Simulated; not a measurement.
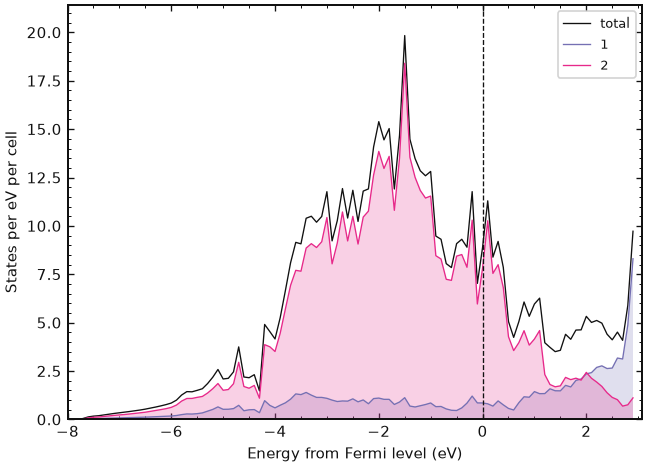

Density of states. Energies are counted from the Fermi level. The partial curves are projected on Löwdin-orthogonalised atomic shells.

Structure: ThCo₅, space group P6/mmm (No. 191), 6 atoms in the cell, CaCu5 type.

Method: DFT PBE, spin-orbit coupling, plane waves, PAW, 8×8×8 k mesh, 420 eV cutoff, Gaussian smearing of 0.05 eV.

> Assign each number in the legend. The candidates: Co, Th.

1 is Th; 2 is Co.

> What is the density of states at the Fermi level?

It is a metal. The density of states at the Fermi level is about 9.5 per eV and cell (mean within 0.25 eV), or 1.6 per atom.

The run is magnetic, with a net spin moment of 6.3 μB a cell, so time reversal doesn't pair the spinor levels.
